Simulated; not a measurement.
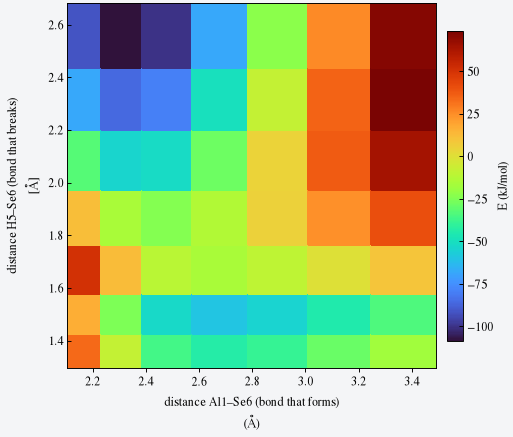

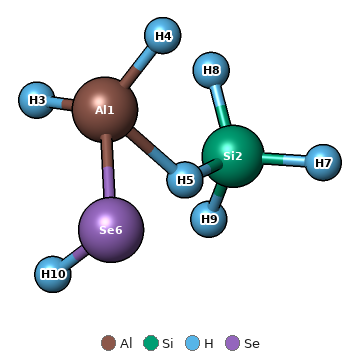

Energy landscape of the reacting system AlH7SeSi (fragments AlH₅Si + H₂Se where the first distance is long, AlH₇SeSi where the second is long). Coordinates scanned: (1) distance Al1–Se6 (bond that forms); (2) distance H5–Se6 (bond that breaks). Relaxed at each point: all other coordinates. The scan uses a 7 × 7 grid. Points are written as (first, second). Energies: kJ/mol, counted from a guessed transition structure relaxed with its forming and breaking bonds held. Energies and slopes of some neighbouring points disagree (a jump in structure or state, or too coarse a mesh). The reference is spin-restricted, so regions where a bond is pulled apart into radicals lie too high. Theory: RKS r2SCAN-D4/def2-SVP.

The picture shows one coloured cell a grid point. The second picture is the structure at the lowest point.

Summarise what can be read from the map.

Answer. The lowest grid point is at (2.297 Å, 2.559 Å), −108 kJ/mol from a guessed transition structure relaxed with its forming and breaking bonds held. It lies at the edge of the scanned range, so the true minimum may lie outside. Some other grid points that lie below all their computed neighbours, which need not make them true minima: (2.674 Å, 1.487 Å) (49 kJ/mol higher). The highest grid point, (3.369 Å, 2.314 Å), lies 182 kJ/mol above the lowest.

The values on the grid:

| second ↓, first → | 2.169 | 2.297 | 2.473 | 2.674 | 2.892 | 3.124 | 3.369 |
| --- | --- | --- | --- | --- | --- | --- | --- |
| 2.559 | −91 | −108 | −100 | −68 | −23 | 26 | 72 |
| 2.314 | −68 | −86 | −79 | −50 | −9 | 35 | 74 |
| 2.082 | −33 | −54 | −52 | −28 | 5 | 37 | 64 |
| 1.864 | 12 | −16 | −24 | −13 | 5 | 24 | 41 |
| 1.663 | 51 | 12 | −11 | −16 | −10 | −1 | 9 |
| 1.487 | 16 | −26 | −52 | −60 | −55 | −45 | −34 |
| 1.359 | 34 | −9 | −36 | −43 | −39 | −29 | −18 |

The input of one point:

```yaml
crystal:
  periodic: [false, false, false]
  atoms:
    - { symbol: Al, position_ang: [-1.43613, -0.137861, 0.389305] }
    - { symbol: Si, position_ang: [1.186417, 0.439829, -0.994235] }
    - { symbol: H, position_ang: [-1.55297, -1.454439, -0.483408] }
    - { symbol: H, position_ang: [-2.029877, 1.226513, -0.150638] }
    - { symbol: H, position_ang: [0.42195, 0.19658, 0.282362] }
    - { symbol: Se, position_ang: [-0.678845, -0.208328, 2.556737] }
    - { symbol: H, position_ang: [1.820405, 1.774489, -0.825507] }
    - { symbol: H, position_ang: [0.281493, 0.418271, -2.177478] }
    - { symbol: H, position_ang: [2.190015, -0.655587, -1.071119] }
    - { symbol: H, position_ang: [-0.202458, -1.599371, 2.474083] }
basis:
  gaussian: { orbitals: def2-SVP }
hamiltonian:
  xc: r2scan
  dispersion: d4
output:
  forces: true
relax:
  f_tol: 0.02
  max_steps: 50
  escape_saddle: false
  constraints: [{ distance: [0, 5] }, { distance: [4, 5] }]
scf:
  lower_state_search: "off"
```

Each point was launched as `dft run input.yaml --threads 1 --pin off --max-ram 2560MiB --backend cpu --events-out ev --progress --plain --runs-dir out`. The whole map (49 points run) took 25 min on 1 thread of Arm Neoverse V1, with other jobs on the host.
